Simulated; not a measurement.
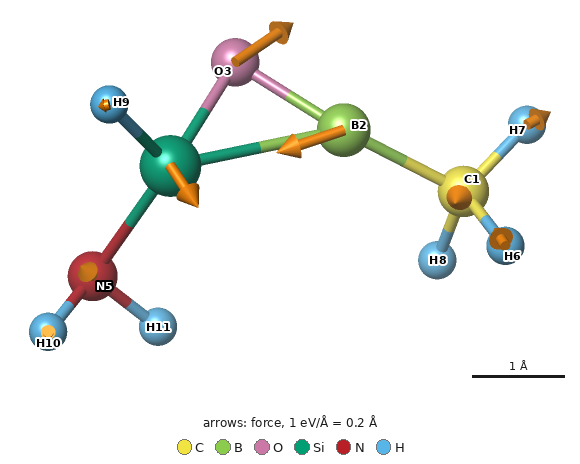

Starting geometry of CH$_{6}$BNOSi (coarse preliminary run) with the computed forces as orange arrows. Style: ball-and-stick. Shown at a tilt.

The start comes from a force field.

Level of theory: RKS PBE-D4/def2-SVP.

The input:
```yaml
crystal:
  periodic: [false, false, false]
  atoms:
    - {symbol: C, position_ang: [-1.240000, -1.610100, 0.284000]}
    - {symbol: B, position_ang: [-0.202500, -0.577900, 0.855000]}
    - {symbol: O, position_ang: [1.181900, -0.271300, 1.087800]}
    - {symbol: Si, position_ang: [0.747800, 1.184900, 0.453600]}
    - {symbol: N, position_ang: [1.306900, 1.327600, -1.226900]}
    - {symbol: H, position_ang: [-2.287300, -1.069100, 0.319600]}
    - {symbol: H, position_ang: [-1.269800, -2.497400, 0.873800]}
    - {symbol: H, position_ang: [-1.004400, -1.785300, -0.790000]}
    - {symbol: H, position_ang: [1.017800, 2.256900, 1.453500]}
    - {symbol: H, position_ang: [1.072800, 2.303200, -1.502500]}
    - {symbol: H, position_ang: [0.742200, 0.681600, -1.787000]}
basis:
  gaussian: {orbitals: def2-SVP}
hamiltonian: {xc: pbe, dispersion: d4}
relax: {f_tol: 0.03, max_steps: 200}
```

Command:
```bash
dft run in.yaml --threads 4 --pin off --events-out ev --progress --plain --max-ram 10444MiB
```

What follows when this structure is relaxed?

It isn't relaxed: the largest force vector, on O3, is 4.75 eV/Å. The final displacements have little in common with the starting forces (cosine between the two patterns 0.20). H10 moves most after the best rigid fit: 1.10 Å. Largest moves by element: H 1.10 Å, Si 0.43 Å, B 0.40 Å, N 0.40 Å, O 0.33 Å, C 0.24 Å. Among the contacts that change: O3–Si4 1.647 → 1.843 Å, B2–Si4 2.042 → 1.932 Å, B2–O3 1.437 → 1.348 Å, C1–H6 1.179 → 1.111 Å. Bond angles that change, for instance: Si4–N5–H10 104.8° → 122.3°, C1–B2–Si4 143.4° → 160.3°, Si4–N5–H11 107.0° → 122.2°. Among other motions, torsion angles change about B2–O3 by about 45°. Over 14 accepted moves (16 points after the start) the energy falls by 141.1 kJ/mol. The largest force component goes from 4.6 to 0.021 eV/Å. The line search rejected the trial steps at points 7, 10 of the run, counted from 0. The forces were under the threshold at step 11 (counted from 0), but the run went on from there. The run took 21 s on 4 threads of Arm Neoverse V1, on a shared host.
